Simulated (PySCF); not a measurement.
# C4H9NO (isobutyramide) at 5 levels

Wanted: a comparison of 5 runs (B2PLYP/6-31G*, CAM-B3LYP/6-31G*, M06-2X/6-31G*, wB97M-V/6-31G*, wB97X/6-31G*) of C4H9NO (isobutyramide). 

The calculation is run with PySCF 2.14.0.

1 further run of the same task is left out (set aside as unsound or not needed).

## Step 1: The structure to begin with

C4H9NO: 15 atoms, total charge 0, spin state singlet. SMILES: `CC(C)C(N)=O`. The shape is that of a GFN2-xTB optimisation. This is one conformer, not always the lowest.

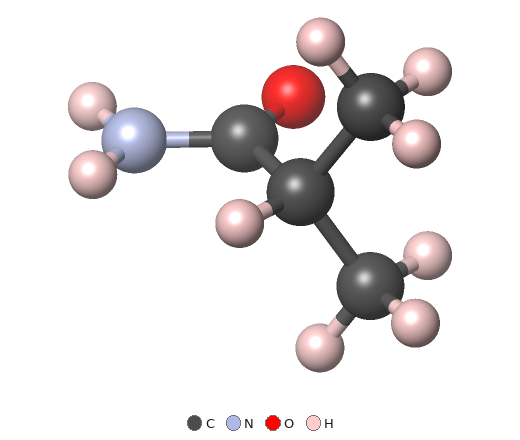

The structure, seen from a chosen angle (carbon dark grey, nitrogen light blue, oxygen red, hydrogen pink).

## Step 2: A single-point energy at B2PLYP/6-31G(d) (spherical functions) (run 1)

Contents of run.py:

```python
# isobutyramide
from pyscf import gto, dft, mp

system = gto.Mole()
system.atom = '''
C     -0.886030    -1.359860    -0.011830
C      0.164050    -0.271770    -0.236090
C     -0.080030     0.455430    -1.558170
C      0.062840     0.739960     0.900790
N      1.184750     0.872160     1.648920
O     -0.936460     1.381950     1.129010
H     -0.689360    -1.899860     0.912070
H     -0.881380    -2.067860    -0.837440
H     -1.870710    -0.904930     0.057920
H      1.161580    -0.723050    -0.245540
H     -0.084130    -0.251210    -2.384680
H      0.694490     1.198310    -1.737710
H     -1.041160     0.961720    -1.521470
H      1.182170     1.524060     2.415780
H      2.019390     0.344950     1.468440
'''
system.verbose = 4
system.charge = 0
system.basis = '6-31g*'
system.max_memory = 1860
system.build()

calc0 = dft.RKS(system)
calc0.xc = '0.53*HF + 0.47*B88, 0.73*LYP'
calc0.conv_tol = 1e-10
calc0.grids.level = 5
calc0.kernel()
if not calc0.converged:
    calc0 = calc0.newton().run(calc0.mo_coeff, calc0.mo_occ)

pt = mp.MP2(calc0, frozen=6).run()
e_final = calc0.e_tot + 0.27 * pt.e_corr
print('PT2 part  %.8f' % (0.27 * pt.e_corr))
print('E = %.10f Eh' % e_final)
```

On the command line:

```console
$ OMP_NUM_THREADS=1 python run.py
```

What it wrote:

```text
PySCF version 2.14.0

[... 87 lines left out ...]
converged SCF energy = -287.22763940095
[... 1 line left out ...]
******** <class 'pyscf.mp.mp2.RMP2'> ********
nocc = 18, nmo = 96
frozen orbitals 6
E(RMP2) = -288.266798152482  E_corr = -1.03915875153107
E(SCS-RMP2) = -288.244384652816  E_corr = -1.01674525186582
E_corr(same-spin) = -0.26566759612093
E_corr(oppo-spin) = -0.773491155410143
PT2 part  -0.28057286
E = -287.5082122639 Eh
```

Run time: 50 s. Hardware: 1 thread of Intel Xeon at 2.70GHz, shared host; peak memory 0.54 GiB.

## Step 3: A single-point energy at CAM-B3LYP/6-31G(d) (spherical functions) (run 2)

Contents of input.py:

```python
# isobutyramide
from pyscf import gto, dft

mol = gto.M(
    atom='''
C   -0.886030  -1.359860  -0.011830
C    0.164050  -0.271770  -0.236090
C   -0.080030   0.455430  -1.558170
C    0.062840   0.739960   0.900790
N    1.184750   0.872160   1.648920
O   -0.936460   1.381950   1.129010
H   -0.689360  -1.899860   0.912070
H   -0.881380  -2.067860  -0.837440
H   -1.870710  -0.904930   0.057920
H    1.161580  -0.723050  -0.245540
H   -0.084130  -0.251210  -2.384680
H    0.694490   1.198310  -1.737710
H   -1.041160   0.961720  -1.521470
H    1.182170   1.524060   2.415780
H    2.019390   0.344950   1.468440
''',
    charge=0,
    verbose=3,
    basis='6-31g*',
    max_memory=1860,
)

ks = dft.RKS(mol, xc='cam-b3lyp')
ks.conv_tol = 1e-10
ks.grids.level = 5
ks.kernel()
if not ks.converged:
    ks = ks.newton().run(ks.mo_coeff, ks.mo_occ)

energy = ks.e_tot
print('E = %.10f Eh' % energy)
```

On the command line:

```console
$ OMP_NUM_THREADS=1 python input.py
```

What it wrote:

```text
converged SCF energy = -287.687359522431
E = -287.6873595224 Eh
```

It took 95 s on 1 thread of Intel Xeon at 2.70GHz, shared host; peak memory 0.54 GiB.

Runs 3 to 4 aren't shown in full; the table further down has their settings and results.

## Step 4: The energy at wB97X/6-31G(d) (spherical functions) (run 5)

Contents of job.py:

```python
from pyscf import gto, dft

system = gto.M(
    atom=[
    ('C', (-0.886030, -1.359860, -0.011830)),
    ('C', (0.164050, -0.271770, -0.236090)),
    ('C', (-0.080030, 0.455430, -1.558170)),
    ('C', (0.062840, 0.739960, 0.900790)),
    ('N', (1.184750, 0.872160, 1.648920)),
    ('O', (-0.936460, 1.381950, 1.129010)),
    ('H', (-0.689360, -1.899860, 0.912070)),
    ('H', (-0.881380, -2.067860, -0.837440)),
    ('H', (-1.870710, -0.904930, 0.057920)),
    ('H', (1.161580, -0.723050, -0.245540)),
    ('H', (-0.084130, -0.251210, -2.384680)),
    ('H', (0.694490, 1.198310, -1.737710)),
    ('H', (-1.041160, 0.961720, -1.521470)),
    ('H', (1.182170, 1.524060, 2.415780)),
    ('H', (2.019390, 0.344950, 1.468440)),
],
    basis='6-31g*',
    verbose=3,
    max_memory=1860,
    spin=0,
)

calc0 = dft.RKS(system)
calc0.xc = 'wb97x'
calc0.conv_tol = 1e-10
calc0.grids.level = 5
calc0.kernel()
if not calc0.converged:
    calc0 = calc0.newton().run(calc0.mo_coeff, calc0.mo_occ)

e_final = calc0.e_tot
print('E = %.10f Eh' % e_final)
```

On the command line:

```console
$ OMP_NUM_THREADS=1 python job.py
```

What it wrote:

```text
converged SCF energy = -287.764337423479
E = -287.7643374235 Eh
```

Wall time 77 s (1 thread of Intel Xeon at 2.70GHz, shared host); peak memory 0.54 GiB.

## Step 5: The series

```
run                                   level  frozen core orbitals  nlc grid  energy (Eh)  dipole moment (D)  HOMO energy (eV)  LUMO energy (eV)  wall time
  1     B2PLYP/6-31G* (spherical functions)                     6         –  -287.508212               3.66             -8.45              3.00       50 s
  2  CAM-B3LYP/6-31G* (spherical functions)                     –         –  -287.687360               3.55             -8.29              2.64       95 s
  3     M06-2X/6-31G* (spherical functions)                     –         –  -287.698904               3.55             -8.52              2.39       99 s
  4    wB97M-V/6-31G* (spherical functions)                     –         1  -287.703481               3.52             -9.28              3.71    5.7 min
  5      wB97X/6-31G* (spherical functions)                     –         –  -287.764337               3.56             -9.35              3.71       77 s
```

## Step 6: Outcome

```
            quantity          value
 run 5: total energy  -287.76434 Eh
run 5: dipole moment         3.56 D
  run 5: HOMO energy       -9.35 eV
  run 5: LUMO energy        3.71 eV
run 5: HOMO–LUMO gap       13.06 eV
```

**Reading.** The dipole moment (its size) runs from 3.52 D (wB97M-V/6-31G*) to 3.66 D (B2PLYP/6-31G*). A double hybrid's value is that of its SCF part. The HOMO–LUMO gap runs from 10.91 eV (M06-2X/6-31G*) to 13.06 eV (wB97X/6-31G*). Totals of different functionals can't be ranked against each other. All runs together took 11 min, the longest 5.7 min.
